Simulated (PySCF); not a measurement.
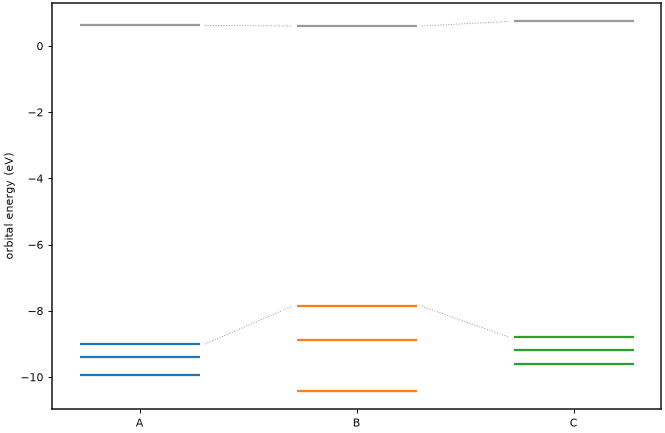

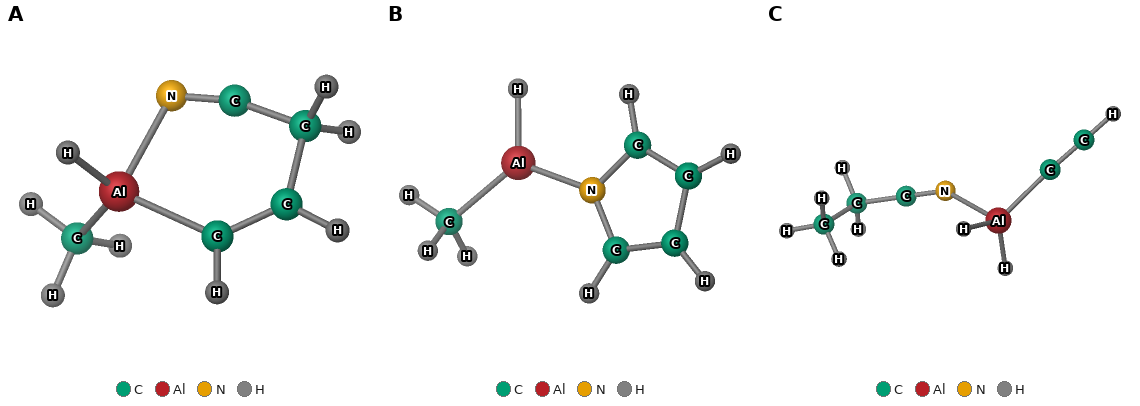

Related molecules: A is C₅H₈AlN, SMILES [CH3][Al@H-]1[CH]=CCC#[N+]1, singlet; B is C₅H₈AlN, SMILES [CH3][AlH][n]1cccc1, singlet; C is C₅H₈AlN, SMILES C#[C][AlH2-][N+]#CCC, singlet. Frontier orbital energies, ωB97X-D/def2-SVPD, PySCF 2.14.0, at a GFN2-xTB geometry (no frequency check); drawn are at most three filled levels and, in grey, the LUMO with any level within 0.03 eV of it; dotted lines join the HOMOs and the LUMOs.

> What does the change do to the frontier levels?

From A to B the HOMO rises by 1.14 eV and the LUMO hardly moves, so the separation goes from 9.62 to 8.47 eV. From A to C the HOMO rises by 0.21 eV and the LUMO rises by 0.12 eV, so the separation goes from 9.62 to 9.53 eV.

Limits of at least one run: empty levels above zero depend strongly on the basis; one conformer of a flexible molecule; the tight-binding geometry is rougher than a DFT one and adds to the error.

Cost: 3 timed runs behind this (TDDFT wB97X-D/def2-SVPD; inputs of 15 atoms) needed 70 to 77 s of wall time each, on one thread of Arm Neoverse N1. The hosts were shared with other jobs.
